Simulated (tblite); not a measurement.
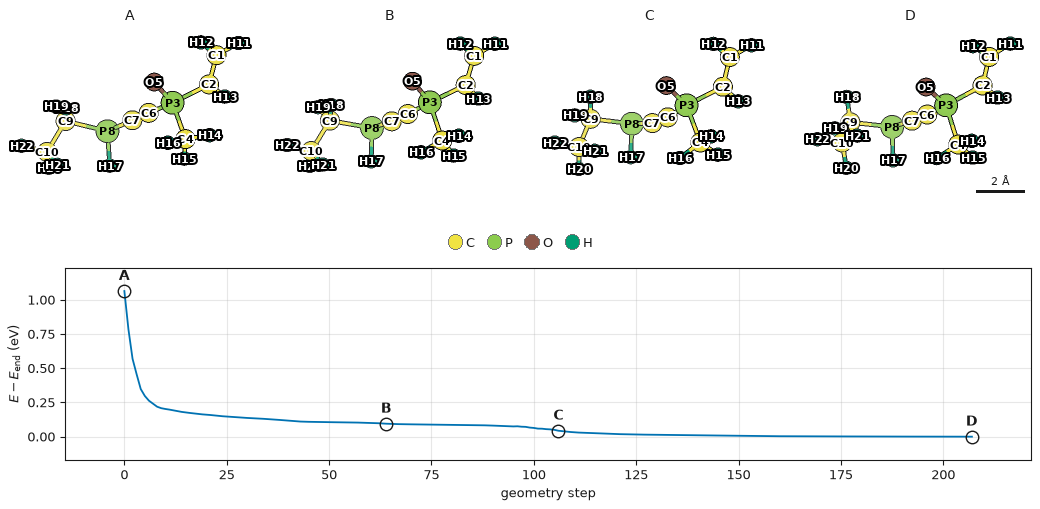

Frames of a relaxation of C₇H₁₂OP₂, marked on the history of the run. Style: ball-and-stick. Shown at a tilt.

All numbers below come from tblite, GFN2-xTB geometry optimisation, gas phase. 

> What happens along the run?

The energy falls by 1.064 eV in 207 geometry steps. The largest moves after the best rigid fit, 1.66 Å, are those of H20 and H21. Largest moves by element: H 1.66 Å, C 1.08 Å, P 0.48 Å, O 0.41 Å. Near-neighbour distances that change, for instance: P8–H17 1.471 → 1.406 Å, C7–P8 1.817 → 1.765 Å, C4–H16 1.125 → 1.089 Å, C10–H21 1.123 → 1.088 Å. Bond angles that change, for instance: C7–P8–H17 110.8° → 93.6°, C9–P8–H17 109.5° → 95.7°, C7–P8–C9 107.2° → 98.0°. Among other motions, groups turn about P3–C4 by about 35°. Cost: 3.4 s on 1 thread of Arm Neoverse N1 (shared host). From step 0 to 64: H16 moves most (0.71 Å), energy −0.970 eV. From step 64 to 106: H21 moves most (0.91 Å), energy −0.051 eV. From step 106 to 207: H atoms move most (0.69 Å), energy −0.043 eV.

```
step  E − E(0), eV
   0        0.0000
   1       -0.2811
   2       -0.4951
   3       -0.6087
   4       -0.7161
   5       -0.7668
   6       -0.8013
   7       -0.8232
   8       -0.8454
   9       -0.8561
  10       -0.8619
  20       -0.9035
  31       -0.9289
  41       -0.9501
  51       -0.9588
  62       -0.9661
  72       -0.9749
  83       -0.9787
  93       -0.9867
 103       -1.0093
 114       -1.0377
 124       -1.0479
 134       -1.0509
 145       -1.0556
 155       -1.0601
 166       -1.0614
 176       -1.0626
 186       -1.0633
 197       -1.0640
 207       -1.0643
```
